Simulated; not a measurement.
C$_{3}$H$_{7}$AsGe (SMILES CC#[C][GeH2][AsH2])

Input file:

```
crystal:
  periodic: [false, false, false]
  atoms:
    - { symbol: C, position_ang: [2.8126, 0.7915, 0.2935] }
    - { symbol: C, position_ang: [1.4752, 0.2008, 0.2418] }
    - { symbol: C, position_ang: [0.3734, -0.2856, 0.199] }
    - { symbol: Ge, position_ang: [-1.358, -1.048, 0.1304] }
    - { symbol: As, position_ang: [-2.6722, 0.1171, -1.5024] }
    - { symbol: H, position_ang: [2.9322, 1.5099, -0.5435] }
    - { symbol: H, position_ang: [2.9453, 1.3227, 1.2584] }
    - { symbol: H, position_ang: [3.5747, -0.0098, 0.2047] }
    - { symbol: H, position_ang: [-1.2503, -2.5435, -0.2623] }
    - { symbol: H, position_ang: [-2.0327, -0.9221, 1.52] }
    - { symbol: H, position_ang: [-3.9992, -0.5064, -0.959] }
    - { symbol: H, position_ang: [-2.8011, 1.3735, -0.5806] }
basis:
  gaussian:
    orbitals: def2-SVP
hamiltonian:
  xc: b3lyp
output:
  orbitals: {}
  forces: true
```

Run with:

```sh
python methods_c3h7asge.py
```

Not at a stationary point (largest force 1.5 eV/Å).

All numbers below come from an electronic-structure code, SCF B3LYP, Gaussian basis.

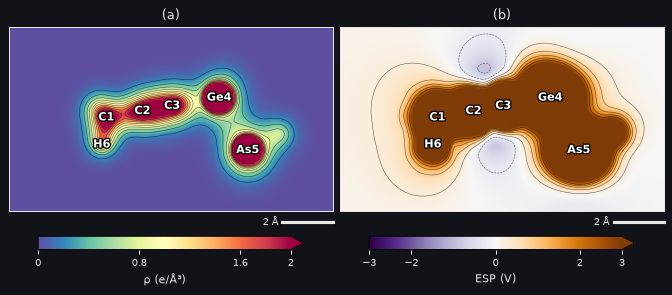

Figure 1. (a) total electron density; (b) electrostatic potential on the plane of atoms C3, Ge4 and As5.

What does the map show?

Answer. The section cuts through C, Ge, As and H sites. C–C (1.21 Å): ρ is about 2.7 e/Å³ halfway. C–Ge (1.89 Å): the density is about 0.91 e/Å³ at the midpoint. Ge–As (2.40 Å): ρ at the midpoint is about 0.61 e/Å³. C–H (1.11 Å): ρ is about 1.9 e/Å³ halfway. In this plane, outside the dense part of the molecule, the potential is most negative (−0.9 V) near C3.

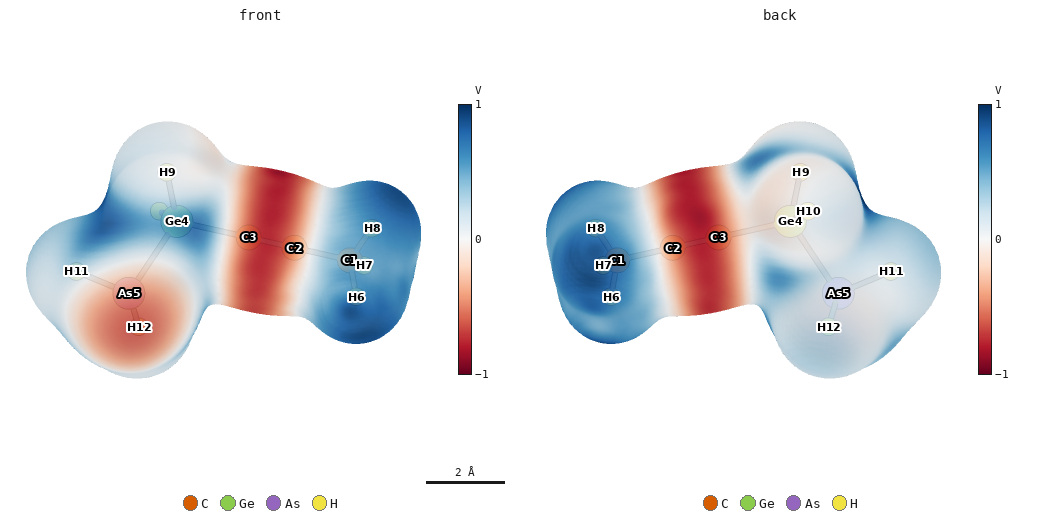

Figure 2. The electrostatic potential painted on the density surface at 0.002 e/bohr³, seen from the front and from behind; the colour scale runs from red (negative) to blue (positive).

Describe the electrostatic potential map.

Answer. The most negative region (about −0.8 V) lies over C2 and C3, the most positive (about +0.9 V) over Ge4, H6, H7 and H8.

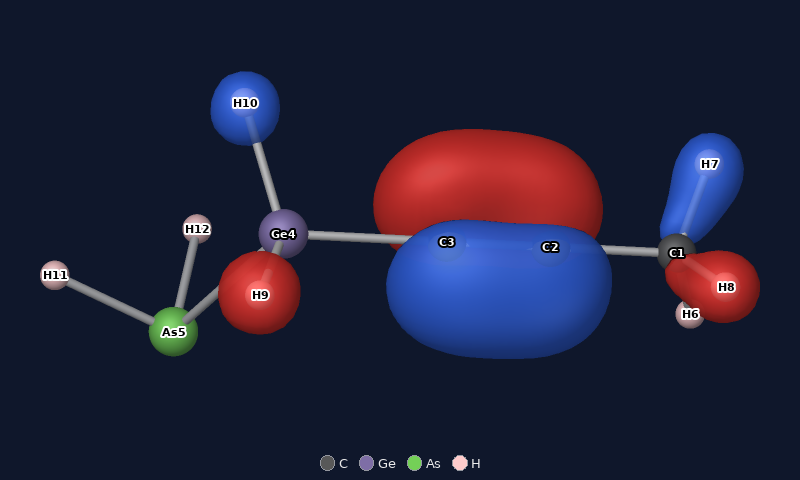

Figure 3. The HOMO−1 at ±0.15 Å⁻³ᐟ² (red and blue are the two phases), seen from one side.

Where does this orbital lie, and at what energy?

Answer. Its weight (Hirshfeld) is mainly on C3 (about 40 %), C2 (about 35 %) and Ge4 (about 5 %); π-bonding across C3–C2. Its energy is −7.33 eV.

Timing: the run behind this (12 atoms in its input) took 10 s (wall time) on one thread of Arm Neoverse V1. The host was shared with other jobs. The program was a development build.
